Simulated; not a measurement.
**Molecular dynamics, with input and output: C5H8O6 (part 1 of 2)**

The run: molecular dynamics of C5H8O6 (disordered cell, 38 atoms in the cell). Method and program: DFT r2SCAN-D3(BJ), scalar-relativistic, plane waves, PAW, no spin polarisation.

It belongs to a series of runs on one base structure; here: dynamics from the start. Figures and captions count atoms from 1; the log counts them from 0 in places.

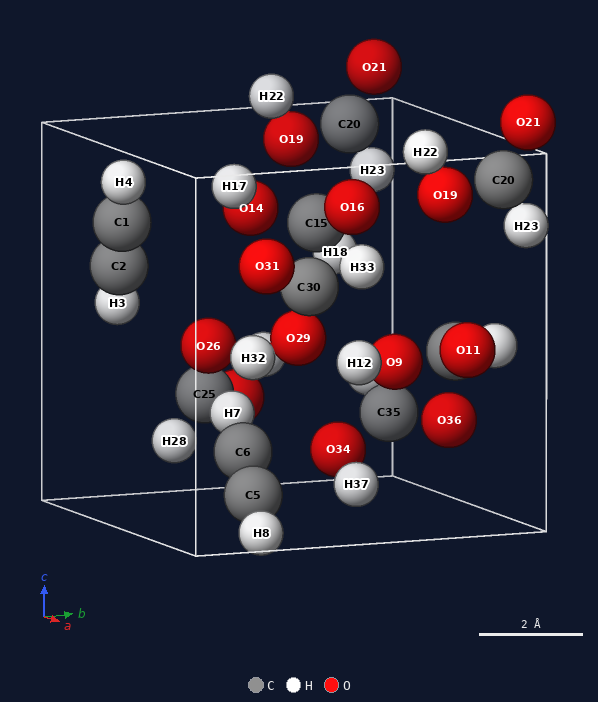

Figure 1. The input geometry (spheres-only view of the cell of the calculation, seen slightly off an axis; atoms are numbered from 1 in the order of the input).

### Key numbers

```json
{"quantity": "outcome", "value": "finished"}
{"quantity": "mean temperature over the second half", "value": "189 K"}
{"quantity": "trajectory", "value": "50 steps, 25 fs"}
{"quantity": "ensemble", "value": "nvt_langevin"}
{"quantity": "temperature in the input", "value": "300.0 K"}
{"quantity": "time step", "value": "0.5 fs"}
{"quantity": "electrons treated", "value": "128"}
{"quantity": "potential energy (free energy of the electrons) (last step)", "value": "−9585.0591 eV"}
{"quantity": "Fermi energy (last step)", "value": "1.274 eV"}
{"quantity": "largest force (length of the vector) (last step)", "value": "2.652 eV/Å"}
{"quantity": "hardware", "value": "1 thread of AMD EPYC (Zen 5), 16 GiB of memory available, shared host"}
{"quantity": "wall time", "value": "9.6 min"}
{"quantity": "peak memory", "value": "1.4 GiB"}
```

### Notes

Notes on the run: the dispersion correction has no parameters fitted for this combination and takes those fitted for r2SCAN with other terms. The k-point mesh is coarse for a cell of this size, so the results may not be converged. So short a trajectory is not equilibrated. The logged temperature at the start can lie below the typed one, since it is counted over all degrees of freedom. The temperature stays far from the 300 K of the thermostat over the second half: the run isn't equilibrated.

### The input
```yaml
crystal:
  lattice:
    - [7.455439, 0.0, 0.0]
    - [0.0, 7.455439, 0.0]
    - [0.0, 0.0, 7.455439]
  atoms:
    - { symbol: C, position: [0.47757657, 1.01899768, 0.80454835] }
    - { symbol: C, position: [0.38717276, 1.05043122, 0.67437358] }
    - { symbol: H, position: [0.30288995, 1.08201569, 0.56276433] }
    - { symbol: H, position: [0.5522826, 0.99003727, 0.92368588] }
    - { symbol: C, position: [0.73816632, 0.27879397, 0.10489457] }
    - { symbol: C, position: [0.60977612, 0.30598125, 0.19868724] }
    - { symbol: H, position: [0.49530799, 0.32515519, 0.28301777] }
    - { symbol: H, position: [0.85233639, 0.25080233, 0.02291295] }
    - { symbol: O, position: [0.7002848, 0.69912671, 0.424695] }
    - { symbol: C, position: [0.82453385, 0.81764136, 0.4633355] }
    - { symbol: O, position: [0.98207017, 0.78282347, 0.4916642] }
    - { symbol: H, position: [0.74916673, 0.57595523, 0.4371985] }
    - { symbol: H, position: [0.7690539, 0.95447818, 0.46101155] }
    - { symbol: O, position: [0.3680084, 0.4336261, 0.79991418] }
    - { symbol: C, position: [0.45731917, 0.58268531, 0.76385169] }
    - { symbol: O, position: [0.60392816, 0.61963597, 0.82475625] }
    - { symbol: H, position: [0.44304302, 0.35391666, 0.8727429] }
    - { symbol: H, position: [0.38164941, 0.66899423, 0.6709578] }
    - { symbol: O, position: [0.03696652, 0.6945249, 0.91624011] }
    - { symbol: C, position: [0.01823457, 0.86982485, 0.94209392] }
    - { symbol: O, position: [0.01342827, 0.94146001, 1.08811855] }
    - { symbol: H, position: [0.04418039, 0.63547794, 1.03439906] }
    - { symbol: H, position: [0.00416998, 0.94018133, 0.81410709] }
    - { symbol: O, position: [0.05015845, 0.53304364, 0.24648128] }
    - { symbol: C, position: [0.15890026, 0.39480301, 0.27962472] }
    - { symbol: O, position: [0.23589927, 0.37147415, 0.4201171] }
    - { symbol: H, position: [0.04229604, 0.61406214, 0.35271484] }
    - { symbol: H, position: [0.16628497, 0.30468927, 0.16260108] }
    - { symbol: O, position: [0.81844485, 0.37177502, 0.52649017] }
    - { symbol: C, position: [0.91797637, 0.35999841, 0.67753271] }
    - { symbol: O, position: [0.95894675, 0.21998782, 0.74588631] }
    - { symbol: H, position: [0.79248621, 0.25322619, 0.47818711] }
    - { symbol: H, position: [0.95345772, 0.49375472, 0.72626274] }
    - { symbol: O, position: [0.41282969, 0.66364093, 0.15266471] }
    - { symbol: C, position: [0.38911452, 0.81908407, 0.23706809] }
    - { symbol: O, position: [0.48520914, 0.94810737, 0.22262392] }
    - { symbol: H, position: [0.51880371, 0.66889671, 0.07526524] }
    - { symbol: H, position: [0.2708968, 0.8136121, 0.3241844] }
basis:
  ecutwfc: 500.0
kpoints:
  mp_grid: { grid: [1, 1, 1] }
hamiltonian:
  xc: r2scan
  dispersion: d3bj
scf:
  occupations: { method: fermi_dirac, width: 0.05 }
  lower_state_search: "off"
md:
  timestep: 0.5
  n_steps: 50
  ensemble: nvt_langevin
  temperature: 300.0
  initial_velocities: maxwell_boltzmann
  seed: 101198
  friction: 0.02
```

Run as:
```bash
dft run input.yaml --threads 1 --pin off --max-ram 3072MiB --backend cpu --events-out ev --progress --plain --runs-dir out
```

### The program's output
```
Warning: md: disabling space-group detection — thermal motion breaks the input geometry's symmetry, so no spatial operation reduces the k-mesh or symmetrises the density; time reversal is kept, so that k and −k are solved as one point where they differ and the mesh holds both, and exact exchange and, on two spinor components, a DFT+U term hold to it where the run has them: on two components no moment then forms, and a state that bears one, which a typed moment (crystal.atoms[].spin; refused beside efield: under a hybrid functional) reaches, can lie lower, under hf by electronvolts; crystal.symmetry.detect: false (a key that needs symmetry detection or time reversal refuses this as the deck is read) with time_reversal: false beside it drops time reversal too
Warning: the engine holds no damping parameters fitted to this dispersion correction and functional, so the run takes those fitted to r2scan beside the three-body term, which d3bj leaves out (hamiltonian.dispersion, under Limitations)
Engine: dft, x86_64-unknown-linux-gnu
Pseudopotentials: kind: paw
Pseudopotential: C, paw, valence charge 4, recommended cutoff 500 eV (meta_gga), C.paw
Pseudopotential: H, paw, valence charge 1, recommended cutoff 500 eV (meta_gga), H.paw
Pseudopotential: O, paw, valence charge 6, recommended cutoff 500 eV (meta_gga), O.paw
Functional definition: r2SCAN
  parameter k0 = 0.174
  parameter k1 = 0.065
  parameter a1 = 4.9479
  exchange = r2scan_x(k0 = k0, k1 = k1, a1 = a1)
  correlation = r2scan_c
Crystal: 38 atoms, lattice volume = 414.400 Å³
Basis set: ecut = 500 eV, 10443 PW (Γ), exchange–correlation on 240×240×240 points (64 copies of the dense FFT grid, shifted against one another)
Bands: 102, of which v1, the nominal top of the filled ones, is band 64 counted from 1 (63 counted from 0)
Symmetry: 1 space group operations
k-points: 1
Non-local potential: C, projectors of the file, l = 0: 2, l = 1: 2, l = 2: 1
Non-local potential: H, projectors of the file, l = 0: 2, l = 1: 1
Non-local potential: O, projectors of the file, l = 0: 2, l = 1: 2, l = 2: 1
PAW form: soft (Blöchl's): semilocal exchange-correlation on the pseudo side does not see the compensation charge
PAW frozen core: C, regenerated for the run's functional (the file was generated under x = pbe(κ = 0.804, μ = 0.2195149727645171), c = pbe(β = 0.06672455060314922))
PAW frozen core: O, regenerated for the run's functional (the file was generated under x = pbe(κ = 0.804, μ = 0.2195149727645171), c = pbe(β = 0.06672455060314922))
PAW one-centre angular grid: C, 302 points (default); XC on 239 of its mesh's 2573 points in the sphere
PAW one-centre angular grid: H, 302 points (default); XC on 160 Gauss nodes
PAW one-centre angular grid: O, 302 points (default); XC on 160 Gauss nodes
Initial density: superposition of atomic densities (neutral atoms: chi_scale 0, normalization atom), corrected by the library's trained network
Initial wavefunctions: pseudopotential atomic-orbital guess
Functional: x = r2scan, c = r2scan; τ floored in thin density (d = 2e-4 eV/Å³)
SCF iter   1: F=-9585.523613 eV  HF=-9586.078704 eV  |F-HF|=5.55e-1  |Δ(HF+E_count)|=         —  Δρ=8.29e-3  dr2=4.25e-1  dr2_τ=3.52e0  ethr=1.77e-3  ⟨swp⟩=6.0  Hψ=461  notcnv=0  defer=5
preconditioner: auto → Resta (q_TF=auto, 2.243 Å⁻¹)  ε∞=2.5  [insulator: Δε(μ)=5.332 eV  Ē_g=15.974 eV  σ=0.050 eV  W_gap=1.00  n_scr=80 (ndim 8)  ℏωp=19.6 eV  f_vac=0.179  D(μ)=0.00/eV (n_scr^D=0)  ε∞_Penn≈2.5]
SCF iter   2: F=-9585.699545 eV  HF=-9585.756235 eV  |F-HF|=5.67e-2  |Δ(HF+E_count)|=   3.22e-1  Δρ=4.42e-3  dr2=8.85e-2  dr2_τ=9.46e-3  ethr=3.32e-4  ⟨swp⟩=2.0  Hψ=182  notcnv=0  defer=33
SCF iter   3: F=-9585.714086 eV  HF=-9585.729193 eV  |F-HF|=1.51e-2  |Δ(HF+E_count)|=   2.70e-2  Δρ=2.27e-3  dr2=2.71e-2  dr2_τ=2.93e-3  ethr=6.91e-5  ⟨swp⟩=2.0  Hψ=131  notcnv=0  defer=7
automatic band count: iteration 3 solves 76 bands in place of 102: the levels show a gap, and the empty bands left out lie too high to hold charge; the band table lists the bands solved (type scf.n_extra_bands for more)
SCF iter   4: F=-9585.723778 eV  HF=-9585.724574 eV  |F-HF|=7.96e-4  |Δ(HF+E_count)|=   4.62e-3  Δρ=8.20e-4  dr2=3.75e-3  dr2_τ=3.51e-4  ethr=2.12e-5  ⟨swp⟩=2.0  Hψ=147  notcnv=0  defer=7
SCF iter   5: F=-9585.724890 eV  HF=-9585.724812 eV  |F-HF|=7.79e-5  |Δ(HF+E_count)|=   2.38e-4  Δρ=2.87e-4  dr2=3.64e-4  dr2_τ=3.99e-5  ethr=2.93e-6  ⟨swp⟩=2.0  Hψ=126  notcnv=0  defer=7
SCF iter   6: F=-9585.724976 eV  HF=-9585.724973 eV  |F-HF|=2.78e-6  |Δ(HF+E_count)|=   1.61e-4  Δρ=1.34e-4  dr2=6.65e-5  dr2_τ=8.89e-6  ethr=2.85e-7  ⟨swp⟩=2.0  Hψ=134  notcnv=0  defer=7
SCF iter   7: F=-9585.724977 eV  HF=-9585.724977 eV  |F-HF|=2.04e-8  |Δ(HF+E_count)|=   3.99e-6  Δρ=4.80e-5  dr2=8.55e-6  dr2_τ=1.26e-6  ethr=5.19e-8  ⟨swp⟩=2.0  Hψ=135  notcnv=0  defer=7
SCF iter   8: F=-9585.725605 eV  HF=-9585.725605 eV  |F-HF|=3.12e-7  |Δ(HF+E_count)|=   6.29e-4  Δρ=2.20e-5  dr2=1.81e-6  dr2_τ=2.52e-7  ethr=6.68e-9  ⟨swp⟩=2.0  Hψ=131  notcnv=0  defer=7
SCF iter   9: F=-9585.725606 eV  HF=-9585.725606 eV  |F-HF|=1.37e-7  |Δ(HF+E_count)|=   3.66e-7  Δρ=6.43e-6  dr2=1.77e-7  dr2_τ=2.44e-8  ethr=1.41e-9  ⟨swp⟩=2.0  Hψ=131  notcnv=0  defer=7
SCF iter  10: F=-9585.725606 eV  HF=-9585.725606 eV  |F-HF|=1.82e-8  |Δ(HF+E_count)|=   1.72e-7  Δρ=1.89e-6  dr2=1.69e-8  dr2_τ=1.53e-9  ethr=2.97e-11  ⟨swp⟩=5.0  Hψ=270  notcnv=0
SCF 1 converged in 10 iterations: F = -9585.725606 eV  dr2 = 1.69e-8
  greatest PAW one-centre occupation: 0.885 electrons in one spin orbital (limit 2), on the O atom at site 35 (counted from 0), in its partial waves of l = 0
md step     0: t =     0.00 fs  T =   292.1 K  F+E_penalty+E_count = -9585.72560601 eV  E_kin = 1.434786 eV  (10 SCF iters)
Initial density: handed on by an earlier stage of this run
Initial wavefunctions: those handed on with the density
iter 1 solved again at ethr=1.07e-5 eV; its pass at ethr=3.10e-3 eV (dr2=1.37e-2 eV) is discarded
SCF iter   1: F=-9585.684814 eV  HF=-9585.689517 eV  |F-HF|=4.70e-3  |Δ(HF+E_count)|=         —  Δρ=2.43e-3  dr2=1.37e-2  dr2_τ=1.01e-2  ethr=1.07e-5  ⟨swp⟩=2.0  Hψ=365  notcnv=0
automatic band count: iteration 1 solves 76 bands in place of 102: the levels show a gap, and the empty bands left out lie too high to hold charge; the band table lists the bands solved (type scf.n_extra_bands for more)
preconditioner: auto → Resta (q_TF=auto, 2.243 Å⁻¹)  ε∞=3.4  [insulator: Δε(μ)=5.098 eV  Ē_g=12.799 eV  σ=0.050 eV  W_gap=1.00  n_scr=80 (ndim 8)  ℏωp=19.6 eV  f_vac=0.175  D(μ)=0.00/eV (n_scr^D=0)  ε∞_Penn≈3.4]
SCF iter   2: F=-9585.689406 eV  HF=-9585.689720 eV  |F-HF|=3.14e-4  |Δ(HF+E_count)|=   2.03e-4  Δρ=1.14e-3  dr2=2.39e-3  dr2_τ=3.86e-4  ethr=1.07e-5  ⟨swp⟩=2.0  Hψ=154  notcnv=0
SCF iter   3: F=-9585.689671 eV  HF=-9585.689773 eV  |F-HF|=1.02e-4  |Δ(HF+E_count)|=   5.29e-5  Δρ=4.40e-4  dr2=4.84e-4  dr2_τ=7.20e-5  ethr=1.86e-6  ⟨swp⟩=2.0  Hψ=127  notcnv=0
SCF iter   4: F=-9585.689798 eV  HF=-9585.689805 eV  |F-HF|=7.53e-6  |Δ(HF+E_count)|=   3.23e-5  Δρ=9.62e-5  dr2=4.43e-5  dr2_τ=5.15e-6  ethr=3.78e-7  ⟨swp⟩=2.0  Hψ=131  notcnv=0
SCF iter   5: F=-9585.689805 eV  HF=-9585.689806 eV  |F-HF|=1.49e-6  |Δ(HF+E_count)|=   8.47e-7  Δρ=4.28e-5  dr2=1.10e-5  dr2_τ=1.05e-6  ethr=3.46e-8  ⟨swp⟩=2.0  Hψ=142  notcnv=0
SCF iter   6: F=-9585.690426 eV  HF=-9585.690425 eV  |F-HF|=2.62e-7  |Δ(HF+E_count)|=   6.19e-4  Δρ=1.22e-5  dr2=8.40e-7  dr2_τ=6.36e-8  ethr=8.56e-9  ⟨swp⟩=2.0  Hψ=137  notcnv=0
SCF iter   7: F=-9585.690426 eV  HF=-9585.690426 eV  |F-HF|=1.23e-7  |Δ(HF+E_count)|=   4.55e-7  Δρ=7.85e-6  dr2=2.22e-7  dr2_τ=2.91e-8  ethr=6.56e-10  ⟨swp⟩=2.0  Hψ=140  notcnv=0
SCF iter   8: F=-9585.690426 eV  HF=-9585.690426 eV  |F-HF|=2.65e-9  |Δ(HF+E_count)|=   1.19e-8  Δρ=2.64e-6  dr2=2.71e-8  dr2_τ=3.81e-9  ethr=2.97e-11  ⟨swp⟩=4.0  Hψ=346  notcnv=0
SCF 2 converged in 8 iterations: F = -9585.690426 eV  dr2 = 2.71e-8
[...]
  greatest PAW one-centre occupation: 0.886 electrons in one spin orbital (limit 2), on the O atom at site 35 (counted from 0), in its partial waves of l = 0
md step     1: t =     0.50 fs  T =   288.8 K  F+E_penalty+E_count = -9585.69042584 eV  E_kin = 1.418533 eV  (8 SCF iters)
[... from here on the SCF iterations and repeated set-up lines of each step are left out, up to the last step ...]
md step     2: t =     1.00 fs  T =   273.6 K  F+E_penalty+E_count = -9585.59416747 eV  E_kin = 1.343870 eV  (8 SCF iters)
md step     3: t =     1.50 fs  T =   239.3 K  F+E_penalty+E_count = -9585.46304702 eV  E_kin = 1.175312 eV  (8 SCF iters)
md step     4: t =     2.00 fs  T =   222.7 K  F+E_penalty+E_count = -9585.32702127 eV  E_kin = 1.093939 eV  (8 SCF iters)
md step     5: t =     2.50 fs  T =   207.5 K  F+E_penalty+E_count = -9585.21252802 eV  E_kin = 1.018980 eV  (6 SCF iters)
md step     6: t =     3.00 fs  T =   186.9 K  F+E_penalty+E_count = -9585.13334278 eV  E_kin = 0.917972 eV  (6 SCF iters)
md step     7: t =     3.50 fs  T =   182.9 K  F+E_penalty+E_count = -9585.09187850 eV  E_kin = 0.898398 eV  (6 SCF iters)
md step     8: t =     4.00 fs  T =   177.6 K  F+E_penalty+E_count = -9585.08460543 eV  E_kin = 0.872198 eV  (6 SCF iters)
md step     9: t =     4.50 fs  T =   186.1 K  F+E_penalty+E_count = -9585.09079145 eV  E_kin = 0.914179 eV  (6 SCF iters)
md step    10: t =     5.00 fs  T =   188.4 K  F+E_penalty+E_count = -9585.09297263 eV  E_kin = 0.925207 eV  (8 SCF iters)
md step    11: t =     5.50 fs  T =   179.9 K  F+E_penalty+E_count = -9585.07309770 eV  E_kin = 0.883501 eV  (6 SCF iters)
md step    12: t =     6.00 fs  T =   171.4 K  F+E_penalty+E_count = -9585.02622858 eV  E_kin = 0.841948 eV  (6 SCF iters)
md step    13: t =     6.50 fs  T =   156.9 K  F+E_penalty+E_count = -9584.96164786 eV  E_kin = 0.770906 eV  (6 SCF iters)
md step    14: t =     7.00 fs  T =   140.5 K  F+E_penalty+E_count = -9584.88878535 eV  E_kin = 0.690292 eV  (5 SCF iters)
md step    15: t =     7.50 fs  T =   127.5 K  F+E_penalty+E_count = -9584.83548342 eV  E_kin = 0.626336 eV  (6 SCF iters)
md step    16: t =     8.00 fs  T =   134.5 K  F+E_penalty+E_count = -9584.82812470 eV  E_kin = 0.660473 eV  (6 SCF iters)
md step    17: t =     8.50 fs  T =   144.1 K  F+E_penalty+E_count = -9584.87169239 eV  E_kin = 0.707686 eV  (6 SCF iters)
md step    18: t =     9.00 fs  T =   160.1 K  F+E_penalty+E_count = -9584.95834852 eV  E_kin = 0.786609 eV  (6 SCF iters)
md step    19: t =     9.50 fs  T =   188.0 K  F+E_penalty+E_count = -9585.06611943 eV  E_kin = 0.923318 eV  (6 SCF iters)
md step    20: t =    10.00 fs  T =   215.0 K  F+E_penalty+E_count = -9585.16614123 eV  E_kin = 1.056272 eV  (8 SCF iters)
md step    21: t =    10.50 fs  T =   229.1 K  F+E_penalty+E_count = -9585.23445984 eV  E_kin = 1.125458 eV  (6 SCF iters)
md step    22: t =    11.00 fs  T =   226.0 K  F+E_penalty+E_count = -9585.25728029 eV  E_kin = 1.110006 eV  (6 SCF iters)
md step    23: t =    11.50 fs  T =   216.0 K  F+E_penalty+E_count = -9585.23764530 eV  E_kin = 1.060978 eV  (6 SCF iters)
md step    24: t =    12.00 fs  T =   206.7 K  F+E_penalty+E_count = -9585.19632310 eV  E_kin = 1.015398 eV  (6 SCF iters)
md step    25: t =    12.50 fs  T =   189.9 K  F+E_penalty+E_count = -9585.15561295 eV  E_kin = 0.932707 eV  (6 SCF iters)
md step    26: t =    13.00 fs  T =   177.9 K  F+E_penalty+E_count = -9585.13321696 eV  E_kin = 0.873753 eV  (6 SCF iters)
md step    27: t =    13.50 fs  T =   184.6 K  F+E_penalty+E_count = -9585.13329942 eV  E_kin = 0.906693 eV  (6 SCF iters)
md step    28: t =    14.00 fs  T =   194.4 K  F+E_penalty+E_count = -9585.14840150 eV  E_kin = 0.955020 eV  (6 SCF iters)
md step    29: t =    14.50 fs  T =   216.9 K  F+E_penalty+E_count = -9585.17026027 eV  E_kin = 1.065549 eV  (6 SCF iters)
md step    30: t =    15.00 fs  T =   211.4 K  F+E_penalty+E_count = -9585.18475629 eV  E_kin = 1.038594 eV  (8 SCF iters)
md step    31: t =    15.50 fs  T =   204.1 K  F+E_penalty+E_count = -9585.18021377 eV  E_kin = 1.002326 eV  (6 SCF iters)
md step    32: t =    16.00 fs  T =   199.9 K  F+E_penalty+E_count = -9585.15821864 eV  E_kin = 0.981789 eV  (6 SCF iters)
md step    33: t =    16.50 fs  T =   187.6 K  F+E_penalty+E_count = -9585.12994595 eV  E_kin = 0.921491 eV  (6 SCF iters)
md step    34: t =    17.00 fs  T =   181.4 K  F+E_penalty+E_count = -9585.10719946 eV  E_kin = 0.890883 eV  (6 SCF iters)
md step    35: t =    17.50 fs  T =   187.1 K  F+E_penalty+E_count = -9585.09437288 eV  E_kin = 0.919014 eV  (6 SCF iters)
md step    36: t =    18.00 fs  T =   179.2 K  F+E_penalty+E_count = -9585.08300832 eV  E_kin = 0.880439 eV  (6 SCF iters)
md step    37: t =    18.50 fs  T =   175.8 K  F+E_penalty+E_count = -9585.07076275 eV  E_kin = 0.863563 eV  (6 SCF iters)
md step    38: t =    19.00 fs  T =   182.0 K  F+E_penalty+E_count = -9585.06155134 eV  E_kin = 0.894052 eV  (6 SCF iters)
md step    39: t =    19.50 fs  T =   179.8 K  F+E_penalty+E_count = -9585.05088949 eV  E_kin = 0.883219 eV  (5 SCF iters)
md step    40: t =    20.00 fs  T =   174.4 K  F+E_penalty+E_count = -9585.03758212 eV  E_kin = 0.856637 eV  (8 SCF iters)
md step    41: t =    20.50 fs  T =   170.4 K  F+E_penalty+E_count = -9585.02600485 eV  E_kin = 0.836786 eV  (6 SCF iters)
md step    42: t =    21.00 fs  T =   182.5 K  F+E_penalty+E_count = -9585.01916743 eV  E_kin = 0.896239 eV  (6 SCF iters)
md step    43: t =    21.50 fs  T =   181.0 K  F+E_penalty+E_count = -9585.01660037 eV  E_kin = 0.889064 eV  (6 SCF iters)
md step    44: t =    22.00 fs  T =   178.5 K  F+E_penalty+E_count = -9585.01891199 eV  E_kin = 0.876738 eV  (6 SCF iters)
md step    45: t =    22.50 fs  T =   190.1 K  F+E_penalty+E_count = -9585.02825785 eV  E_kin = 0.933884 eV  (6 SCF iters)
md step    46: t =    23.00 fs  T =   193.0 K  F+E_penalty+E_count = -9585.04113065 eV  E_kin = 0.947842 eV  (6 SCF iters)
md step    47: t =    23.50 fs  T =   189.3 K  F+E_penalty+E_count = -9585.05720316 eV  E_kin = 0.929915 eV  (6 SCF iters)
md step    48: t =    24.00 fs  T =   191.9 K  F+E_penalty+E_count = -9585.07162220 eV  E_kin = 0.942396 eV  (6 SCF iters)
md step    49: t =    24.50 fs  T =   201.3 K  F+E_penalty+E_count = -9585.07413072 eV  E_kin = 0.988812 eV  (6 SCF iters)
automatic band count: iteration 1 solves 75 bands in place of 102: the levels show a gap, and the empty bands left out lie too high to hold charge; the band table lists the bands solved (type scf.n_extra_bands for more)
preconditioner: auto → Resta (q_TF=auto, 2.243 Å⁻¹)  ε∞=3.4  [insulator: Δε(μ)=4.813 eV  Ē_g=12.596 eV  σ=0.050 eV  W_gap=1.00  n_scr=80 (ndim 8)  ℏωp=19.6 eV  f_vac=0.178  D(μ)=0.00/eV (n_scr^D=0)  ε∞_Penn≈3.4]
md step    50: t =    25.00 fs  T =   201.0 K  F+E_penalty+E_count = -9585.05908165 eV  E_kin = 0.987171 eV  (8 SCF iters)
```

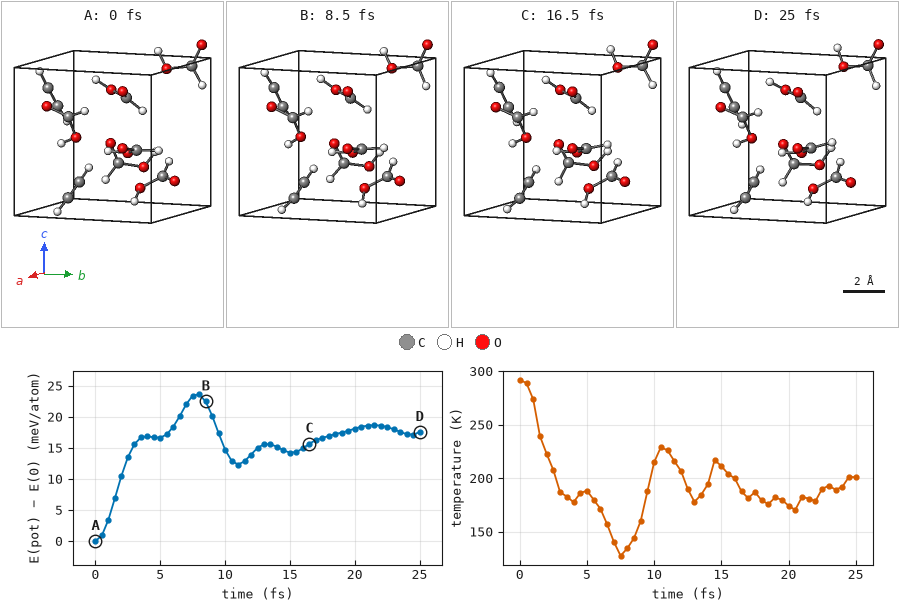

Figure 2. Frames of the molecular dynamics (ball-and-stick, simulation cell, seen slightly off an axis) above the curves, on which the letters mark them. The trajectory kept here has 51 frames over 25 fs. The temperature starts at 292 K, ranges from 128 to 292 K and averages 189 K over the second half. The potential energy ends 17.5 meV/atom above its first value. With the common drift removed, the root-mean-square displacement is 0.16 Å, and H13 has moved furthest (0.43 Å).
